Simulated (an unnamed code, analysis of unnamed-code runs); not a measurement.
# NaCl (Fm-3m):H_Cl (0), local modes and isotope shifts

Which modes are local to H_Cl in NaCl (Fm-3m), and how do they shift with mass?

Program: the unnamed code. Level of theory: plane-wave PAW DFT, PBE; finite-displacement force constants among the atoms nearest to a defect, the others at rest. Results are calculated unless marked as measured.

### 1. Starting point

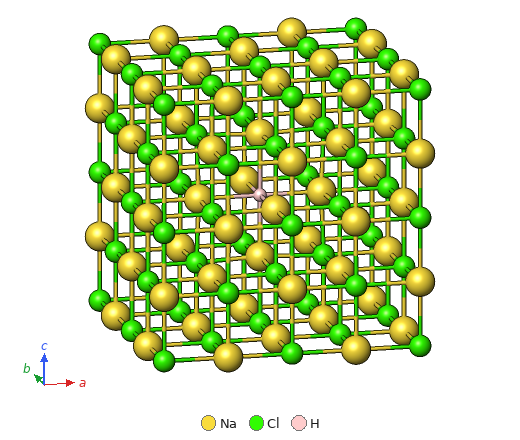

The starting structure, seen slightly off an axis (sodium yellow, chlorine green, hydrogen pink). Some periodic images of atoms are drawn too.

The cell holds 64 atoms: 32 Na, 31 Cl and 1 H. Its edges and angles: a = 11.386 Å, b = 11.386 Å, c = 11.386 Å, α = 90.0°, β = 90.0°, γ = 90.0°. It derives from NaCl (space group Fm-3m). Nearest the centre at fractional (0.250, 0.500, 0.500): H31 at 0.01 Å, Na28 at 2.71 Å, Na19 at 2.72 Å, Na57 at 2.72 Å, Na25 at 2.72 Å, Na27 at 2.73 Å, Na12 at 2.74 Å, Cl24 at 3.99 Å.

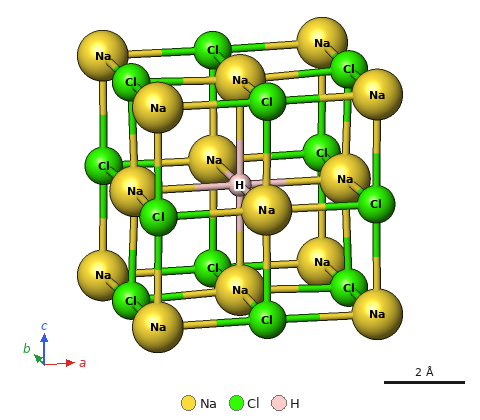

The atoms within 5 Å of the centre.

The cell's shortest repeat is 11.4 Å.

### 2. Vibrational modes, charge 0

Forces under small displacements give the force constants. A mode that lives on the defect needs only the atoms around it, at up to six displacements each.

The 7 atoms nearest to the defect's light atom are displaced in turn, the others stay at rest.

The input, phon.q0/input.yaml:

```yaml
crystal:
  lattice:
    - [11.38634048, 0.0, 0.0]
    - [0.0, 11.38634048, 0.0]
    - [0.0, 0.0, 11.38634048]
  atoms:
    - { symbol: Na, position: [0.00020956445, -0.00038927191, 0.00032446957] }
    - { symbol: Na, position: [-0.0001299745, 0.2495495074, 0.25024834656] }
    - { symbol: Na, position: [0.24995510276, -0.00050542478, 0.25209686732] }
    - { symbol: Na, position: [0.24992723934, 0.25137403079, 0.00032340202] }
    - { symbol: Cl, position: [2.757842e-05, -0.00038811567, 0.2504086421] }
    - { symbol: Cl, position: [1.781539e-05, 0.24968182072, 0.00032319375] }
    - { symbol: Cl, position: [0.24994626022, -0.00039286305, 0.00033132931] }
    - { symbol: Cl, position: [0.24993551507, 0.251348933, 0.25215470982] }
    - { symbol: Na, position: [0.00172695083, -0.00049603755, 0.50032956047] }
    - { symbol: Na, position: [-0.00014473506, 0.24954088594, 0.75038053198] }
    - { symbol: Na, position: [0.24994748115, -0.00049138034, 0.74855096237] }
    - { symbol: Na, position: [0.24993004953, 0.25964723147, 0.50033890204] }
    - { symbol: Cl, position: [2.502417e-05, -0.00040297684, 0.75024524763] }
    - { symbol: Cl, position: [0.00174678891, 0.25134560401, 0.50032392887] }
    - { symbol: Cl, position: [0.24994265406, -0.00054860378, 0.50032760593] }
    - { symbol: Cl, position: [0.2499286373, 0.25133669675, 0.74851277929] }
    - { symbol: Na, position: [0.0017151046, 0.49960534239, 0.00033484777] }
    - { symbol: Na, position: [-0.00012699941, 0.74966966985, 0.25029151564] }
    - { symbol: Na, position: [0.24991661526, 0.49961716753, 0.26122751692] }
    - { symbol: Na, position: [0.24991044828, 0.74777795048, 0.00033931486] }
    - { symbol: Cl, position: [0.00169108353, 0.49959718644, 0.25209482707] }
    - { symbol: Cl, position: [-3.59261e-06, 0.7495330591, 0.00034605348] }
    - { symbol: Cl, position: [0.24992278189, 0.49956688191, 0.00033246032] }
    - { symbol: Cl, position: [0.2499301992, 0.74782075182, 0.25205737787] }
    - { symbol: Na, position: [0.01082211572, 0.49962948093, 0.50034743032] }
    - { symbol: Na, position: [-0.00012461554, 0.74965000952, 0.75040436582] }
    - { symbol: Na, position: [0.24992625526, 0.49961492069, 0.73935635525] }
    - { symbol: Na, position: [0.2499344358, 0.73798257302, 0.50035347359] }
    - { symbol: Cl, position: [0.00167038355, 0.49959836535, 0.74859279911] }
    - { symbol: Cl, position: [0.00163021548, 0.74783337779, 0.50034208254] }
    - { symbol: H, position: [0.2498723184, 0.50037792708, 0.50042281458] }
    - { symbol: Cl, position: [0.249932672, 0.74782736861, 0.74863334928] }
    - { symbol: Na, position: [0.4996904827, -0.00040916277, 0.00033663407] }
    - { symbol: Na, position: [0.49999416081, 0.24953471243, 0.25028780684] }
    - { symbol: Na, position: [0.7499506445, -0.00039645066, 0.25059722572] }
    - { symbol: Na, position: [0.74991938142, 0.24990215827, 0.00033767128] }
    - { symbol: Cl, position: [0.49986566402, -0.00039452361, 0.25043116659] }
    - { symbol: Cl, position: [0.49983587626, 0.249683204, 0.00034689851] }
    - { symbol: Cl, position: [0.74993758556, -0.00036439128, 0.00033675655] }
    - { symbol: Cl, position: [0.74993063633, 0.24969285799, 0.25042460274] }
    - { symbol: Na, position: [0.49816594962, -0.00047738049, 0.50035039209] }
    - { symbol: Na, position: [0.50000411485, 0.2495479826, 0.75042123846] }
    - { symbol: Na, position: [0.74994700614, -0.00039760825, 0.75006646696] }
    - { symbol: Na, position: [0.74994554166, 0.25137706906, 0.50031932171] }
    - { symbol: Cl, position: [0.49986232173, -0.00039289098, 0.75025601345] }
    - { symbol: Cl, position: [0.49812449728, 0.25135080436, 0.50035211628] }
    - { symbol: Cl, position: [0.74995175918, -0.00038444093, 0.50033315367] }
    - { symbol: Cl, position: [0.7499362172, 0.24968264261, 0.75024484175] }
    - { symbol: Na, position: [0.49811312213, 0.49961481543, 0.00036615402] }
    - { symbol: Na, position: [0.49999011737, 0.74965375493, 0.25031840393] }
    - { symbol: Na, position: [0.74993621279, 0.49961951855, 0.25213731611] }
    - { symbol: Na, position: [0.74992178688, 0.74934942659, 0.00035149612] }
    - { symbol: Cl, position: [0.49815644321, 0.49959097687, 0.25213632642] }
    - { symbol: Cl, position: [0.4998467017, 0.74952634528, 0.00036844497] }
    - { symbol: Cl, position: [0.74991172915, 0.49960439685, 0.00035684131] }
    - { symbol: Cl, position: [0.74993094814, 0.74953061558, 0.2504185399] }
    - { symbol: Na, position: [0.48910875368, 0.49962462542, 0.50037742528] }
    - { symbol: Na, position: [0.49997133868, 0.74965496609, 0.7504246616] }
    - { symbol: Na, position: [0.74992463192, 0.49960981362, 0.74856818673] }
    - { symbol: Na, position: [0.74993190928, 0.74780455036, 0.50036586367] }
    - { symbol: Cl, position: [0.49817592952, 0.49959259418, 0.74859835402] }
    - { symbol: Cl, position: [0.49823905, 0.74783174425, 0.50035737571] }
    - { symbol: Cl, position: [0.74994377532, 0.4995809869, 0.50035040214] }
    - { symbol: Cl, position: [0.74992173552, 0.74953419265, 0.75029046495] }
  host:
    repeats: [2, 2, 2]
    atoms:
      - { symbol: Na, position: [0.0, 0.0, 0.0] }
      - { symbol: Na, position: [0.0, 0.5, 0.5] }
      # ... 6 more atoms of the perfect host
basis:
  ecutwfc: 420
  xc_grid: 2
hamiltonian:
  xc: pbe
kpoints:
  mp_grid: { grid: [1, 1, 1] }
scf:
  occupations: { method: fermi_dirac, width: 0.01 }
  max_iter: 60
output: {}
checkpoint:
  read: "../q0.relax_smeared.run"
  write: "../phon.q0.run"
  compress: false
  write_wavefunctions: false
  write_every: 100000
phonons:
  supercell: [1, 1, 1]
  displaced_sites: [11, 18, 24, 26, 27, 30, 56]
```

Run with:

```console
$ dft run input.yaml --threads 4 --pin off --max-ram 14131MiB --backend cpu --events-out ev --progress --plain --runs-dir out
```

Numbers of over 12 decimals in the logs are rounded to 6 here.

The log of the run:

```text
[... repeated set-up lines and file paths are left out, and long positions are rounded to six places ...]
Engine: dft, aarch64-unknown-linux-gnu
Pseudopotentials: kind: paw
Pseudopotential: Na, paw, valence charge 9, recommended cutoff 420 eV (normal), Na.paw
Pseudopotential: Cl, paw, valence charge 7, recommended cutoff 420 eV (normal), Cl.paw
Pseudopotential: H, paw, valence charge 1, recommended cutoff 420 eV (normal), H.paw
Functional definition: PBE
  parameter kappa = 0.804
  parameter beta = 0.066725
  exchange = pbe_x(kappa = kappa, mu = beta*pi^2/3)
  correlation = pbe_c(beta = beta)
Crystal: 64 atoms, lattice volume = 1476.225 Å³
Basis set: ecut = 420 eV, 28887 PW (Γ), exchange–correlation on 160×160×160 points (8 copies of the dense FFT grid, shifted against one another)
Bands: 317, of which v1, the nominal top of the filled ones, is band 253 counted from 1 (252 counted from 0)
Symmetry: 1 space group operations
k-points: 1
Non-local potential: Na, projectors of the file, l = 0: 3, l = 1: 2, l = 2: 1
Non-local potential: Cl, projectors of the file, l = 0: 2, l = 1: 2, l = 2: 2
Non-local potential: H, projectors of the file, l = 0: 2, l = 1: 1
PAW form: soft (Blöchl's): semilocal exchange-correlation on the pseudo side does not see the compensation charge
PAW one-centre angular grid: Na, 110 points (default); XC on 64 Gauss nodes
PAW one-centre angular grid: Cl, 110 points (default); XC on 64 Gauss nodes
PAW one-centre angular grid: H, 110 points (default); XC on 64 Gauss nodes
Initial density: read from a saved state, or passed on in memory by an earlier SCF of this step, an earlier step, the calling program or the single point that the run made first
Stability of the state it starts from, as read at its close in the unpolarized treatment: not read negative (Ritz values of 1 − χ₀K, real part plus size of imaginary part, from 1.0 to 1.3, by its mixing steps under no symmetry)
Initial wavefunctions: those read from a saved state, or passed on in memory by an earlier step or the calling program
Functional: x = pbe(κ = 0.804, μ = 0.219515), c = pbe(β = 0.066725)
iter 1 solved again at ethr=3.36e-12 eV; its pass at ethr=3.10e-3 eV (dr2=1.70e-8 eV) is discarded
SCF iter   1: F=—  HF=-81158.525369 eV  |F-HF|=—  |Δ(HF+E_count)|=         —  Δρ=1.07e-6  dr2=1.70e-8  ethr=3.36e-12  ⟨swp⟩=2.0  Hψ=882  notcnv=0
preconditioner: auto → Resta (q_TF=auto, 2.282 Å⁻¹)  ε∞=2.6  [insulator: Δε(μ)=3.841 eV  Ē_g=12.098 eV  σ=0.010 eV  W_gap=1.00  n_scr=304 (ndim 8)  ℏωp=15.3 eV  f_vac=0.037  D(μ)=0.00/eV (n_scr^D=0)  ε∞_Penn≈2.6]
SCF iter   2: F=—  HF=-81158.525369 eV  |F-HF|=—  |Δ(HF+E_count)|=   6.64e-9  Δρ=5.18e-7  dr2=4.35e-9  ethr=3.35e-12  ⟨swp⟩=2.0  Hψ=411  notcnv=0
SCF iter   3: F=—  HF=-81158.525369 eV  |F-HF|=—  |Δ(HF+E_count)|=   5.34e-9  Δρ=1.42e-7  dr2=4.58e-10  ethr=1.00e-12  ⟨swp⟩=2.0  Hψ=535  notcnv=0
SCF iter   4: F=-81158.525369 eV  HF=-81158.525369 eV  |F-HF|=1.46e-11  |Δ(HF+E_count)|=  6.69e-10  Δρ=2.00e-8  dr2=5.30e-12  ethr=1.00e-12  ⟨swp⟩=3.0  Hψ=1199  notcnv=0
SCF 1 converged in 4 iterations: F = -81158.525369 eV  dr2 = 5.30e-12
[...]
eigensolver tolerance schedule calibrated: the retry pair's looser diagonalisation under-reported the residual by θ = 0.64 (0.10/decade); [...]
[...]
SCF 2 converged in 8 iterations: F = -81158.525367 eV  dr2 = 1.21e-12
[...]
SCF 3 converged in 10 iterations: F = -81158.525366 eV  dr2 = 1.65e-13
[...]
eigensolver tolerance schedule calibrated: the retry pair's looser diagonalisation under-reported the residual by θ = 0.62 (0.10/decade); [...]
[...]
SCF 4 converged in 7 iterations: F = -81158.525361 eV  dr2 = 6.10e-12
[...]
SCF 5 converged in 10 iterations: F = -81158.525363 eV  dr2 = 1.16e-13
[...]
eigensolver tolerance schedule calibrated: the retry pair's looser diagonalisation under-reported the residual by θ = 0.63 (0.10/decade); [...]
[...]
eigensolver tolerance schedule calibrated: the retry pair's looser diagonalisation under-reported the residual by θ = 0.62 (0.10/decade); [...]
[...]
eigensolver tolerance schedule calibrated: the retry pair's looser diagonalisation under-reported the residual by θ = 0.63 (0.10/decade); [...]
[...]
SCF 39 converged in 10 iterations: F = -81158.525367 eV  dr2 = 1.41e-13
[...]
eigensolver tolerance schedule calibrated: the retry pair's looser diagonalisation under-reported the residual by θ = 0.62 (0.10/decade); [...]
[...]
SCF 40 converged in 7 iterations: F = -81158.525361 eV  dr2 = 6.08e-12
[...]
SCF 41 converged in 10 iterations: F = -81158.525363 eV  dr2 = 1.43e-13
[...]
eigensolver tolerance schedule calibrated: the retry pair's looser diagonalisation under-reported the residual by θ = 0.62 (0.10/decade); [...]
[...]
SCF 42 converged in 7 iterations: F = -81158.525362 eV  dr2 = 6.08e-12
[...]
SCF 43 converged in 10 iterations: F = -81158.525363 eV  dr2 = 1.21e-13
SCF converged after 4 iterations
Free energy (F): -81158.525369 eV
Harris-Foulkes:  -81158.525369 eV  (|F-HF|=1.46e-11)
Internal energy: -81158.525369 eV  (E = F + TS)
E sigma→0 (E₀):  -81158.525369 eV
Fermi energy:    3.955840 eV
--- Per-component energies (eV) ---
  E_band       = -7657.862551
  E_kinetic    = 8898.715438
  E_local      = -49467.813260  (includes V_loc(G=0)·N_el)
  E_nonlocal   = 4565.277614
  E_hartree    = 17478.542768
  E_xc         = -4602.970764
  E_vxc        = -5430.023482  (∫ρ·V_xc dr)
  E_paw        = -28862.253551  (= ΣΔE_a)
  E_vpaw       = -1181.104881  (= ΣTr[D̂ρ^β])
  E_aug_tail   = 0.000552  (compensation charges beyond the density's cutoff)
  E_ewald      = -29168.024167
  E_smearing   = -0.000000  (= −TS)
  E_closure    = 0.000000  (closes the sum)
  Σ components = -81158.525369   (vs F -81158.525369, Δ=0.00e0)
--- Forces (eV/Å), atoms counted from 1 ---
  atom   1  Na     0.00003933    -0.00014773     0.00006691
  atom   2  Na     0.00003194    -0.00016168     0.00027905
  [... 9 atoms left out ...]
  atom  12  Na     0.00000899     0.00175203    -0.00002180
  [... 6 atoms left out ...]
  atom  19  Na     0.00015635    -0.00025289    -0.00012686
  [... 4 atoms left out ...]
  atom  24  Cl     0.00001348     0.00015171    -0.00010217
  atom  25  Na     0.00018529    -0.00039525     0.00000465
  [... 1 atom left out ...]
  atom  27  Na    -0.00014255    -0.00029627     0.00026646
  atom  28  Na    -0.00008408     0.00134925    -0.00011561
  [... 2 atoms left out ...]
  atom  31  H      0.00021656    -0.00136874    -0.00016959
  [... 21 atoms left out ...]
  atom  53  Cl     0.00032073     0.00000241    -0.00029922
  [... 3 atoms left out ...]
  atom  57  Na    -0.00019304    -0.00032154    -0.00030224
  [... 4 atoms left out ...]
  atom  62  Cl    -0.00011718     0.00010376     0.00012987
  [... 2 atoms left out ...]
  max |Σ_I F_I| component: 3.21e-4 eV/Å
--- Band table (eV) ---
  k-point 0: bands = ["-48.2399", "-48.2361", "-48.2359", "-48.2354", [... 309 left out ...] "10.4336", "10.4336", "10.5252", "10.5253"]
--- Phonons: 42 displaced members + reference (amplitude 0.0025 Å, Σ member SCF iterations 366) ---
  symmetry images taken by strict's conditions (phonons.symmetry_images: auto; settled by no image being taken that strict refuses)
  force constants formed among 7 of 64 sites (Na 11, Na 18, Na 24, Na 26, Na 27, H 30, Na 56); the other 57 at rest. The modes move the named sites alone.
  the frequencies, the zero-point energy and the sums are of the block with the acoustic sum rule laid on its rows. Row sums over every site: 4.1e-3 eV/Å² at the most
  transpose residual: 3.9e-5 eV/Å²
  largest component of a force at the reference: 1.8e-3 eV/Å on a named site, 4.1e-4 eV/Å on a site at rest
  frequencies among the named sites at Γ of the cell (cm⁻¹): 59.72 59.75 59.87 85.70 85.80 137.80 137.82 137.83 149.27 149.41 149.49 150.29 151.15 151.16 151.21 171.90 171.94 171.95 493.72 493.91 494.21
  unstable modes among the named sites: 0
  frequencies as built, with no sum rule (cm⁻¹): 59.50 59.51 59.76 85.55 85.70 137.65 137.66 137.68 149.15 149.26 149.32 150.21 151.01 151.03 151.06 171.78 171.81 171.82 493.73 493.97 494.05
  zero-point energy: 0.236433 eV/cell   skipped modes (ω ≤ 0): 0
  not written: the harmonic force-constant file, the file of eigenvectors (these modes' are written with the force constants), the density of states and the dispersion, which are of every site
```

Wall time 6.4 min (4 threads of Arm Neoverse V2, shared host); peak memory 1.6 GiB.

Frequencies (cm⁻¹): 60, 60, 60, 86, 86, 138, 138, 138, 149, 149, 149, 150, 151, 151, 151, 172, 172, 172, 494, 494, 494.

The highest modes, neighbours within 0.3 cm⁻¹ together, with the atoms that hold the largest share of the mass-weighted motion:

```tsv
mode (cm⁻¹)	modes	mostly on	share
494	3	H31	0.97
172	3	6 Na atoms	1.00
151	3	6 Na atoms	1.00
150	1	6 Na atoms	1.00
```

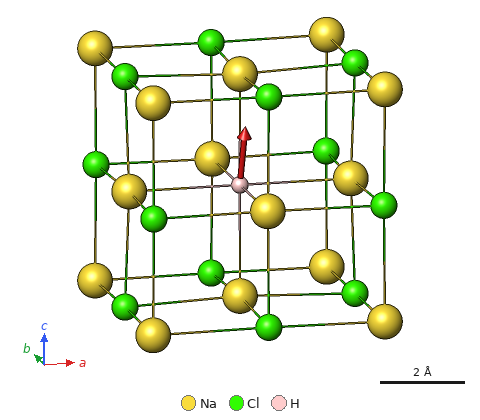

Displacements in the mode at 494 cm⁻¹; arrows are exaggerated.

The same force constants with one atom's mass changed (harmonic; one of equivalent atoms and modes; a selection: the three modes with most weight on each atom were tried, and rows pass where the shift fits the atom's share). 0.113 u is the muon, whose zero-point motion makes the harmonic value poor.

```tsv
atom	mass (u)	new mass (u)	mode (cm⁻¹)	with the new mass (cm⁻¹)	old over new
H31	1.008	0.113	494	1457	0.339
H31	1.008	0.113	494	1456	0.339
H31	1.008	2.014	494	354	1.394
H31	1.008	3.016	494	294	1.680
```

### 3. Summary of results

| Quantity | Value |
| --- | --- |
| atoms displaced | 7 |
| highest modes | 494 (3 modes), 172 (3 modes), 151 (3 modes), 150 cm⁻¹ |
| highest mode lies on | H31, share 0.97 |

In words: The highest mode among the displaced atoms lies at 494 cm⁻¹, with a share of 0.97 on H31. More than 3 % above the host's highest zone-centre mode (246 cm⁻¹, from a linear-response run of the host's unit cell, which may be at another functional or a lower cutoff, so it is good to some per cent) lie 494 cm⁻¹ (3 modes, H31). A mode above the host's spectrum can't spread into the crystal, and holding atoms can only lower the highest mode, so that one is local unless the host has higher modes off the zone centre. In the relaxed cell the nearest neighbours of H31 are Na28 at 2.71 Å, Na27 at 2.72 Å and Na25 at 2.72 Å. Whether the electrons beyond those of H⁺ bind to the hydrogen or fill the cell's lowest conduction state wasn't tested here; in the second case these are the modes of H⁺ beside free electrons. Deuterium moves the 494 cm⁻¹ mode to 354 cm⁻¹, a ratio of 1.394 against √2 = 1.414 for a hydrogen on a fixed wall. Limits: harmonic modes at zero temperature, the far atoms held, one cell of 64 atoms sampled at the zone centre, and PBE's own bond lengths, which move frequencies by a few per cent.

[Logs are printed without paths, hosts, clocks, repeated set-up lines and the standing remarks that a program may print on its own settings, such as how far it seeks lower states.]

[Hosts, paths, dates, database ids (printed as entryN), source tags and the programs' standing remarks are cut or masked in the printed files.]

[For some hosts the program warned that the k-mesh of the response run may be too coarse for force constants and the static dielectric constant; such warnings are not shown here.]
